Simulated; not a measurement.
# The false plateau in GW convergence: SnSe2 (P-3m1)

Can the band sum of G0W0 be converged at a fixed screening cutoff? A test on SnSe2 (P-3m1).

Method: G0W0 on PBE, plane waves, PAW; PAW set soft_1.

## (1) Set-up

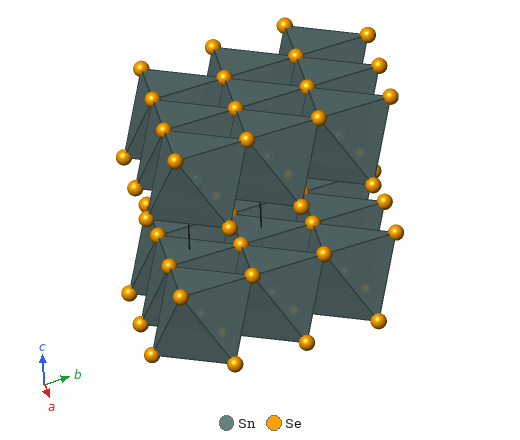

The starting structure, seen slightly off an axis (tin teal, selenium orange). 2×2×1 cells are drawn. Some periodic images of atoms are drawn too.

Geometry: measured cell, ions relaxed with PBE. The runs that relaxed it are not among those shown.

## (2) 61 empty bands, screening to 50 eV

G0W0 replaces the xc potential by the self-energy, built once from these orbitals. Only a window of levels is corrected, while the sums run over the empty bands that the input names. This step takes PAW set soft_1 files.

Contents of input.yaml:

```yaml
crystal:
  lattice:
    - [3.811, 0.0, 0.0]
    - [-1.9055, 3.3004228138, 0.0]
    - [0.0, 0.0, 6.136]
  atoms:
    - { symbol: Sn, position: [0.0, 0.0, 0.0] }
    - { symbol: Se, position: [0.3333333333, 0.6666666667, 0.2614399677] }
    - { symbol: Se, position: [0.6666666667, 0.3333333333, 0.7385600323] }
kpoints:
  mp_grid: { grid: [6, 6, 4] }
hamiltonian:
  xc: pbe
  pseudopotentials: { kind: paw, paw: { folder: soft_1 } }
scf:
  occupations: { method: fixed }
gw:
  n_empty_bands: 61
  ecut_chi: 50
  qp_bands: [v2, c2]
  qp_kpoints: band_edges
  screening: { model: contour_deformation }
```

On the command line:

```sh
dft run input.yaml --threads 2 --pin off --max-ram 92160MiB --backend cuda --events-out ev --progress --plain --runs-dir out --devices 1 --max-vram 13GiB
```

Numbers of over 12 decimals in the logs are rounded to 6 here.

What it wrote:

```text
GPUs: using 1 of 1 available (devices: 1).
Engine: dft, x86_64-unknown-linux-gnu
Pseudopotentials: kind: paw
Pseudopotential: Sn, paw, valence charge 14, recommended cutoff 420 eV (normal), soft_1/Sn.paw
Pseudopotential: Se, paw, valence charge 16, recommended cutoff 420 eV (normal), soft_1/Se.paw
Functional definition: PBE
  parameter kappa = 0.804
  parameter beta = 0.066725
  exchange = pbe_x(kappa = kappa, mu = beta*pi^2/3)
  correlation = pbe_c(beta = beta)
device memory: the entry about to start is reckoned to put 0.9 GiB on a device that reports 56.1 GiB free (of which the cap on the GPU budget leaves the run 13.0 GiB)
GPU FFT provider: cuFFT
GPU libraries: cuBLAS 13.8.2, cuFFT 12.4.0, cuSOLVER 12.3.4
Crystal: 3 atoms, lattice volume = 77.178 Å³
Basis set: ecut = 420 eV, 1485 PW (Γ)
Bands: 28, of which v1, the nominal top of the filled ones, is band 23 counted from 1 (22 counted from 0)
Symmetry: 12 space group operations
Space group: P-3m1 (ITA 164), of the structure as read, at distance tolerance 4.3e-5 Å
k-points: 24 of 144
Non-local potential: Sn, projectors of the file, l = 0: 2, l = 1: 2, l = 2: 2, l = 3: 1
Non-local potential: Se, projectors of the file, l = 0: 2, l = 1: 2, l = 2: 3, l = 3: 1
PAW form: soft (Blöchl's): semilocal exchange-correlation on the pseudo side does not see the compensation charge
PAW one-centre angular grid: Sn, 590 points (default); XC on 64 Gauss nodes
PAW one-centre angular grid: Se, 590 points (default); XC on 64 Gauss nodes
Initial density: superposition of atomic densities (chi_scale 0.1, normalization cell, long waves kept (reshape's long-wave potential 0.10 eV rms))
Initial wavefunctions: pseudopotential atomic-orbital guess
GPU buffer pool allocated for 32805 grid points (all kernels)
GPU transforms: local potential and band sums: pruned to the plane-wave sphere, on 25×25×45
Functional: x = pbe(κ = 0.804, μ = 0.219515), c = pbe(β = 0.066725)
SCF iter   1: F=—  HF=-16963.819844 eV  |F-HF|=—  |Δ(HF+E_count)|=         —  Δρ=3.23e-2  dr2=1.66e0  ethr=3.10e-3  ⟨swp⟩=5.0  Hψ=2578  notcnv=0  defer=67
preconditioner: auto → Resta (q_TF=auto, 2.503 Å⁻¹)  ε∞=4.0  [insulator: Δε(μ)=0.558 eV  Ē_g=9.780 eV  n_scr=22 (ndim 8)  ℏωp=16.9 eV  f_vac=0.027  ε∞_Penn≈4.0]
SCF iter   2: F=—  HF=-16963.468601 eV  |F-HF|=—  |Δ(HF+E_count)|=   3.51e-1  Δρ=1.63e-2  dr2=2.35e-1  ethr=3.10e-3  ⟨swp⟩=2.0  Hψ=969  notcnv=0  defer=29
SCF iter   3: F=—  HF=-16963.418506 eV  |F-HF|=—  |Δ(HF+E_count)|=   5.01e-2  Δρ=5.34e-3  dr2=1.81e-2  ethr=5.11e-4  ⟨swp⟩=2.0  Hψ=809  notcnv=0  defer=67
SCF iter   4: F=—  HF=-16963.418566 eV  |F-HF|=—  |Δ(HF+E_count)|=   5.98e-5  Δρ=1.08e-3  dr2=1.38e-3  ethr=3.94e-5  ⟨swp⟩=2.0  Hψ=1246  notcnv=0  defer=69
SCF iter   5: F=—  HF=-16963.418715 eV  |F-HF|=—  |Δ(HF+E_count)|=   1.49e-4  Δρ=5.19e-4  dr2=2.09e-4  ethr=3.00e-6  ⟨swp⟩=2.0  Hψ=1251  notcnv=0  defer=69
SCF iter   6: F=—  HF=-16963.419029 eV  |F-HF|=—  |Δ(HF+E_count)|=   3.14e-4  Δρ=1.36e-4  dr2=1.78e-5  ethr=4.55e-7  ⟨swp⟩=3.0  Hψ=1251  notcnv=0  defer=69
SCF iter   7: F=—  HF=-16963.419063 eV  |F-HF|=—  |Δ(HF+E_count)|=   3.41e-5  Δρ=4.07e-5  dr2=1.22e-6  ethr=3.88e-8  ⟨swp⟩=2.2  Hψ=1048  notcnv=0  defer=30
SCF iter   8: F=-16963.419068 eV  HF=-16963.419068 eV  |F-HF|=1.94e-7  |Δ(HF+E_count)|=   4.23e-6  Δρ=7.68e-6  dr2=8.43e-8  ethr=2.17e-10  ⟨swp⟩=7.8  Hψ=3157  notcnv=0
SCF 1 converged in 8 iterations: F = -16963.419068 eV  dr2 = 8.43e-8
[...]
device memory: the entry about to start is reckoned to put 0.9 GiB (of the 1.0 GiB reckoned in all, the device holds 0.1 GiB already) on a device that reports 56.0 GiB free (of which the cap on the GPU budget leaves the run 12.9 GiB)
NSCF: frozen V_eff on 24 k-points, pencils in batches of 32, up to order 112
[...]
device memory: the entry about to start is reckoned to put 2.1 GiB on a device that reports 56.1 GiB free (of which the cap on the GPU budget leaves the run 13.0 GiB)
NSCF: frozen V_eff on 24 k-points, pencils in batches of 32, up to order 356
G₀W₀ screening: q 1/24
[... further progress lines ...]
SCF converged after 8 iterations
Free energy (F): -16963.419068 eV
Harris-Foulkes:  -16963.419068 eV  (|F-HF|=1.94e-7)
Internal energy: -16963.419068 eV  (E = F + TS)
E sigma→0 (E₀):  -16963.419068 eV
Fermi energy:    7.889192 eV
--- Per-component energies (eV) ---
  E_band       = -866.895779
  E_kinetic    = 390.072394
  E_local      = -6546.994536  (includes V_loc(G=0)·N_el)
  E_nonlocal   = -563.583126
  E_hartree    = 3408.579802
  E_xc         = -295.618973
  E_vxc        = -260.578555  (∫ρ·V_xc dr)
  E_paw        = -8631.685862  (= ΣΔE_a)
  E_vpaw       = -702.965635  (= ΣTr[D̂ρ^β])
  E_aug_tail   = -0.000477  (compensation charges beyond the density's cutoff)
  E_ewald      = -4724.188291
  E_smearing   = -0.000000  (= −TS)
  E_closure    = 0.000000  (closes the sum)
  Σ components = -16963.419068   (vs F -16963.419068, Δ=0.00e0)
--- Band table (eV; the first three rows and the last of 24) ---
  k-point 0: bands = [... 19 lower, 7.4043, 7.6111, 7.6111, 7.7880, 8.8794, 11.0728, 12.6065, 12.6065, ... 1 higher]
  k-point 1: bands = [... 19 lower, 7.3180, 7.3180, 7.7348, 7.7348, 9.8595, 11.0538, 12.4424, 12.4424, ... 1 higher]
  k-point 2: bands = [... 19 lower, 7.2669, 7.2669, 7.8248, 7.8248, 10.4989, 10.9428, 12.2884, 12.2884, ... 1 higher]
  k-point 23: bands = [... 19 lower, 3.7758, 4.2254, 7.5327, 7.5327, 10.1903, 12.2199, 12.2199, 13.7625, ... 1 higher]
--- G₀W₀: contour deformation, 7 samples at zero and on the imaginary axis and 2 off it, 144 q-points, 61 empty bands' worth ---
  eigenvalues of the whole cell's RPA ε∞ on this k-mesh (on a slab, of 1 + 4πα/V) = 11.0397, 14.6018, 14.6018; static W/v taken at q = 0 is 0.073584
  bands read: the sum over 84 bands ends inside a degenerate multiplet in 1 slot, whose members it reads at an even weight; the widest, k=23: bands 84 to 85 (counted from 1) at 1/2 each
  gw.qp_kpoints: band_edges: 19 of 24 stored k-points solved, in 1 pass; an edge of the gap read off the rows below is read off those points alone
    valence top: of the k-points left out ik 20 came nearest to being solved in a further pass, in band 23 (counted from 1, as in the quasiparticle table): it holds the edge there only if its correction is more favourable than any solved in that band by at least 0.512 eV; those differ by 0.150 eV
    conduction bottom: of the k-points left out ik 17 came nearest to being solved in a further pass, in band 24 (counted from 1, as in the quasiparticle table): it holds the edge there only if its correction is more favourable than any solved in that band by at least 0.698 eV; those differ by 0.216 eV
    ik  band        ε_KS         Σx   Σc(E_QP)       V_xc       Z   E_QP_lin       E_QP  E_QP is
     0    22      7.6111   -17.4925     2.1043   -15.4207  0.7283     7.6436     7.6437  root
     0    23      7.7880   -17.6626     2.1560   -15.5492  0.7367     7.8306     7.8307  root
     0    24      8.8794   -11.9369    -2.6562   -15.2112  0.7745     9.5051     9.4974  root
     0    25     11.0728    -8.1307    -3.6948   -12.2763  0.7763    11.5289    11.5236  root
     1    22      7.7348   -17.5248     2.0332   -15.5328  0.7330     7.7761     7.7761  root
     1    23      7.7348   -17.5248     2.0332   -15.5328  0.7330     7.7761     7.7761  root
     1    24      9.8595   -12.3035    -2.7904   -15.7335  0.7594    10.5112    10.4992  root
     1    25     11.0538    -8.4206    -3.6958   -12.5975  0.7747    11.5405    11.5349  root
     2    22      7.8248   -17.5792     1.9915   -15.6365  0.7350     7.8735     7.8736  root
     2    23      7.8248   -17.5792     1.9915   -15.6365  0.7350     7.8735     7.8736  root
     2    24     10.4989   -12.1991    -3.2016   -16.0953  0.7438    11.2061    11.1935  root
     2    25     10.9428    -8.4389    -3.6891   -12.6179  0.7781    11.4388    11.4326  root
     3    22      7.8506   -17.5409     2.1088   -15.4579  0.7365     7.8764     7.8764  root
     3    23      7.8876   -17.6227     2.0316   -15.6402  0.7359     7.9368     7.9369  root
[...]
21    25     14.1574    -9.6104    -4.5888   -14.8653  0.7009    14.8308    14.8235  root
    23    22      7.5327   -17.3922     2.1812   -15.1997  0.7283     7.5214     7.5214  root
    23    23      7.5327   -17.3922     2.1812   -15.1997  0.7283     7.5214     7.5214  root
    23    24     10.1903   -11.9121    -3.3074   -15.8864  0.7204    10.8747    10.8571  root
    23    25     12.2199    -7.9741    -3.8423   -12.2840  0.7770    12.6917    12.6875  root
```

It took 21 s on 1 × NVIDIA H100 80GB HBM3 (shared by 6 runs) with 2 threads of AMD EPYC 7R13 (Zen 3), shared host; peak memory 1.1 GiB; 26 s of CPU time.

Reading the cycles: dr2 is the Hartree energy of the density residual (eV), the measure of convergence; HF is the Harris–Foulkes estimate of the energy, which meets the free energy F at convergence.

This step gave:

```yaml
bands_summed: 84
rpa_eps_infinity_on_this_mesh_eigenvalues: 11.04, 14.60, 14.60
plane_waves_in_the_screening_matrix: 67
q_points_in_the_mesh: 144
g0w0_gap_on_the_mesh: 1.144 eV
k_of_the_valence_top: 0, 0.1667, 0
k_of_the_conduction_bottom: 0, -0.5, -0.5
starting_gap_on_the_mesh: 0.7024 eV
z_at_the_valence_top: 0.7359
z_at_the_conduction_bottom: 0.7575
least_direct_g0w0_gap_on_the_computed_points: 1.667 eV
```

The gap on the mesh goes from 0.70 eV to 1.14 eV, a correction of +0.44 eV. Between the two edge states, bare exchange in place of the xc potential would open the gap by 4.85 eV, and correlation takes back 4.41 eV.

## (3) 321 empty bands, screening to 50 eV

Changes to input.yaml since step 2:

```diff
@@ -17,3 +17,3 @@
 gw:
-  n_empty_bands: 61
+  n_empty_bands: 321
   ecut_chi: 50
```

What it wrote:

```text
GPUs: using 1 of 1 available (devices: 1).
[...]
GPU FFT provider: cuFFT
GPU libraries: cuBLAS 13.8.2, cuFFT 12.4.0, cuSOLVER 12.3.4
Crystal: 3 atoms, lattice volume = 77.178 Å³
Basis set: ecut = 420 eV, 1485 PW (Γ)
Bands: 28, of which v1, the nominal top of the filled ones, is band 23 counted from 1 (22 counted from 0)
Symmetry: 12 space group operations
[...]
k-points: 24 of 144
[...]
1    25     11.0538    -8.4206    -3.9646   -12.5975  0.7747    11.2670    11.2662  root
[...]
23    22      7.5327   -17.3922     1.9723   -15.1997  0.7287     7.3107     7.3125  root
    23    23      7.5327   -17.3922     1.9723   -15.1997  0.7287     7.3107     7.3125  root
    23    24     10.1903   -11.9121    -3.5683   -15.8864  0.7200    10.6023    10.5962  root
    23    25     12.2199    -7.9741    -4.1111   -12.2840  0.7740    12.4194    12.4187  root
[key lines of the parts left out:]
SCF converged after 8 iterations
Free energy (F): -16963.419068 eV
Fermi energy:    7.889192 eV
```

Wall time 32 s (1 × NVIDIA H100 80GB HBM3 (shared by 6 runs) with 2 threads); peak memory 1.4 GiB; 45 s of CPU time.

Numbers from this step:

```
bands summed                                 : 344
RPA ε∞ on this mesh (eigenvalues)            : 11.06, 14.68, 14.68
plane waves in the screening matrix          : 67
G0W0 gap on the mesh                         : 1.112 eV
k of the valence top                         : 0, 0.1667, 0
k of the conduction bottom                   : 0, -0.5, -0.5
starting gap on the mesh                     : 0.7024 eV
least direct G0W0 gap on the computed points : 1.616 eV
```

Against the run with 6×6×4 mesh, 61 empty bands, screening to 50 eV, PAW set soft_1 files, the gap moves by −0.03 eV.

## (4) 175 empty bands, screening to 100 eV

Bands and screening cutoff are moved together, since each hides the error of the other.

Changes to input.yaml since step 3:

```diff
@@ -17,4 +17,4 @@
 gw:
-  n_empty_bands: 321
-  ecut_chi: 50
+  n_empty_bands: 175
+  ecut_chi: 100
   qp_bands: [v2, c2]
```

What it wrote:

```text
GPUs: using 1 of 1 available (devices: 1).
[...]
GPU FFT provider: cuFFT
GPU libraries: cuBLAS 13.8.2, cuFFT 12.4.0, cuSOLVER 12.3.4
Crystal: 3 atoms, lattice volume = 77.178 Å³
Basis set: ecut = 420 eV, 1485 PW (Γ)
Bands: 28, of which v1, the nominal top of the filled ones, is band 23 counted from 1 (22 counted from 0)
Symmetry: 12 space group operations
[...]
k-points: 24 of 144
[...]
1    25     11.0538    -8.4206    -4.0092   -12.5975  0.7731    11.2222    11.2216  root
[...]
23    22      7.5327   -17.3922     1.8078   -15.1997  0.7223     7.1420     7.1481  root
    23    23      7.5327   -17.3922     1.8078   -15.1997  0.7223     7.1420     7.1481  root
    23    24     10.1903   -11.9121    -3.7297   -15.8864  0.7154    10.4366    10.4348  root
    23    25     12.2199    -7.9741    -4.1580   -12.2840  0.7718    12.3720    12.3717  root
[key lines of the parts left out:]
SCF converged after 8 iterations
Free energy (F): -16963.419068 eV
Fermi energy:    7.889192 eV
```

Wall time 35 s (1 × NVIDIA H100 80GB HBM3 (shared by 6 runs) with 2 threads); peak memory 1.3 GiB.

The G0W0 gap on the mesh is 1.159 eV.

## (5) 910 empty bands, screening to 100 eV

Changes to input.yaml since step 4:

```diff
@@ -17,3 +17,3 @@
 gw:
-  n_empty_bands: 175
+  n_empty_bands: 910
   ecut_chi: 100
```

What it wrote:

```text
GPUs: using 1 of 1 available (devices: 1).
[...]
GPU FFT provider: cuFFT
GPU libraries: cuBLAS 13.8.2, cuFFT 12.4.0, cuSOLVER 12.3.4
Crystal: 3 atoms, lattice volume = 77.178 Å³
Basis set: ecut = 420 eV, 1485 PW (Γ)
Bands: 28, of which v1, the nominal top of the filled ones, is band 23 counted from 1 (22 counted from 0)
Symmetry: 12 space group operations
[...]
k-points: 24 of 144
[...]
1    25     11.0538    -8.4206    -4.1357   -12.5975  0.7731    11.0951    11.0951  root
[...]
23    22      7.5327   -17.3922     1.6969   -15.1997  0.7227     7.0271     7.0371  root
    23    23      7.5327   -17.3922     1.6969   -15.1997  0.7227     7.0271     7.0371  root
    23    24     10.1903   -11.9121    -3.8671   -15.8864  0.7149    10.2982    10.2974  root
    23    25     12.2199    -7.9741    -4.2767   -12.2840  0.7718    12.2531    12.2531  root
[key lines of the parts left out:]
SCF converged after 8 iterations
Free energy (F): -16963.419068 eV
Fermi energy:    7.889192 eV
```

Elapsed: 2.5 min, on 1 × NVIDIA H100 80GB HBM3 (shared by 6 runs) with 2 threads; peak memory 2.7 GiB.

The G0W0 gap on the mesh is 1.151 eV.

## (6) 61 empty bands, screening to 150 eV

Changes to input.yaml since step 5:

```diff
@@ -17,4 +17,4 @@
 gw:
-  n_empty_bands: 910
-  ecut_chi: 100
+  n_empty_bands: 61
+  ecut_chi: 150
   qp_bands: [v2, c2]
```

What it wrote:

```text
GPUs: using 1 of 1 available (devices: 1).
[...]
GPU FFT provider: cuFFT
GPU libraries: cuBLAS 13.8.2, cuFFT 12.4.0, cuSOLVER 12.3.4
Crystal: 3 atoms, lattice volume = 77.178 Å³
Basis set: ecut = 420 eV, 1485 PW (Γ)
Bands: 28, of which v1, the nominal top of the filled ones, is band 23 counted from 1 (22 counted from 0)
Symmetry: 12 space group operations
[...]
k-points: 24 of 144
[...]
1    25     11.0538    -8.4206    -3.6864   -12.5975  0.7736    11.5501    11.5443  root
[...]
23    22      7.5327   -17.3922     2.1233   -15.1997  0.7224     7.4634     7.4636  root
    23    23      7.5327   -17.3922     2.1233   -15.1997  0.7224     7.4634     7.4636  root
    23    24     10.1903   -11.9121    -3.3698   -15.8864  0.7153    10.8093    10.7947  root
    23    25     12.2199    -7.9741    -3.8375   -12.2840  0.7748    12.6967    12.6922  root
[key lines of the parts left out:]
SCF converged after 8 iterations
Free energy (F): -16963.419068 eV
Fermi energy:    7.889192 eV
```

Wall time 16 s (1 × NVIDIA H100 80GB HBM3 (shared by 6 runs) with 2 threads); peak memory 1.6 GiB.

The G0W0 gap on the mesh is 1.169 eV.

## (7) 321 empty bands, screening to 150 eV

Changes to input.yaml since step 6:

```diff
@@ -17,3 +17,3 @@
 gw:
-  n_empty_bands: 61
+  n_empty_bands: 321
   ecut_chi: 150
```

What it wrote:

```text
GPUs: using 1 of 1 available (devices: 1).
[...]
GPU FFT provider: cuFFT
GPU libraries: cuBLAS 13.8.2, cuFFT 12.4.0, cuSOLVER 12.3.4
Crystal: 3 atoms, lattice volume = 77.178 Å³
Basis set: ecut = 420 eV, 1485 PW (Γ)
Bands: 28, of which v1, the nominal top of the filled ones, is band 23 counted from 1 (22 counted from 0)
Symmetry: 12 space group operations
[...]
k-points: 24 of 144
[...]
1    25     11.0538    -8.4206    -4.1407   -12.5975  0.7726    11.0900    11.0900  root
[...]
23    22      7.5327   -17.3922     1.6550   -15.1997  0.7216     6.9829     6.9952  root
    23    23      7.5327   -17.3922     1.6550   -15.1997  0.7216     6.9829     6.9952  root
    23    24     10.1903   -11.9121    -3.9034   -15.8864  0.7135    10.2616    10.2612  root
    23    25     12.2199    -7.9741    -4.2810   -12.2840  0.7711    12.2488    12.2488  root
[key lines of the parts left out:]
SCF converged after 8 iterations
Free energy (F): -16963.419068 eV
Fermi energy:    7.889192 eV
```

It took 61 s on 1 × NVIDIA H100 80GB HBM3 (shared by 6 runs) with 2 threads; peak memory 1.8 GiB.

The G0W0 gap on the mesh is 1.168 eV.

[end of part 1 of 2]

[Paths, hosts, dates, memory and timing lines, banners, echoed tables and standing remarks are left out of the program output.]

[Logs are printed without paths, hosts, clocks, repeated set-up lines and the standing remarks that a program may print on its own settings, such as how far it seeks lower states.]

[Runs of the session that timed out or met a known fault of the program may be left out.]

[Cells called generated may have been cut or substituted from an entry of the Crystallography Open Database or the Materials Project.]

[Hosts, paths, dates, database ids (printed as entryN), source tags and the programs' standing remarks are cut or masked in the printed files.]
